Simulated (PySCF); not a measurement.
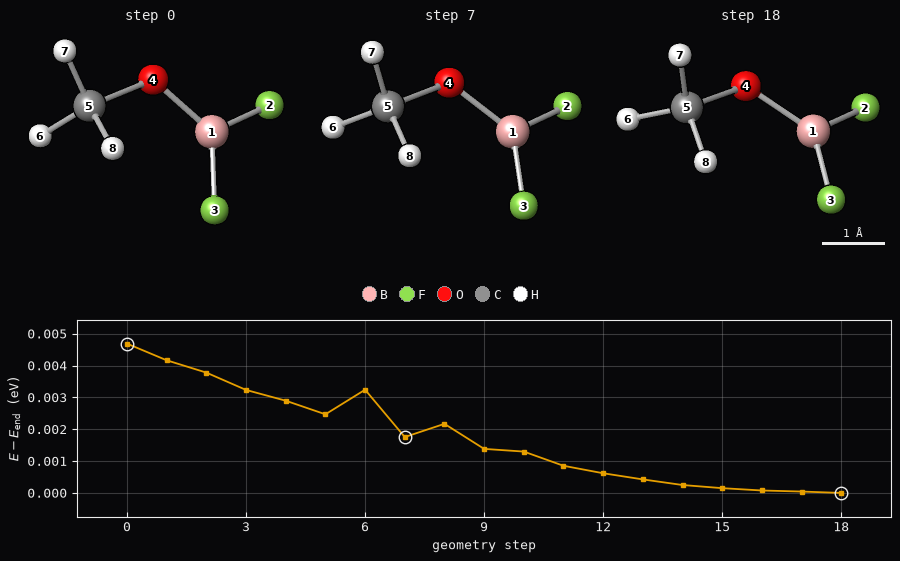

Frames of a relaxation of CH$_{3}$BF$_{2}$O, marked on the history of the run. A ball-and-stick model, seen at a tilt.

It is one of the separated products of a reaction.

Computed with RKS PBE0-D4/def2-TZVP, density fitting (PySCF). 

What happens along the run?

Answer. Over 18 geometry steps the energy falls by 0.005 eV. The largest move after the best rigid fit is that of F3, 0.45 Å. By element the largest moves are F 0.45 Å, H 0.34 Å, O 0.22 Å, C 0.07 Å, B 0.04 Å. Groups turn about O4–C5 by about 35°. From step 0 to 7: F3 moves most (0.24 Å), energy −0.003 eV. From step 7 to 18: F3 moves most (0.22 Å), energy −0.002 eV.

```tsv
step	E − E(0), eV
0	0.0000
1	-0.0005
2	-0.0009
3	-0.0015
4	-0.0018
5	-0.0022
6	-0.0014
7	-0.0029
8	-0.0025
9	-0.0033
10	-0.0034
11	-0.0038
12	-0.0041
13	-0.0043
14	-0.0044
15	-0.0045
16	-0.0046
17	-0.0046
18	-0.0047
```

Cost: the PBE0-D4/def2-TZVP relaxation behind this (8 atoms in its input) needed 5.7 min (wall time) on 4 threads of AMD EPYC. The host was shared with other jobs, which can slow a run.
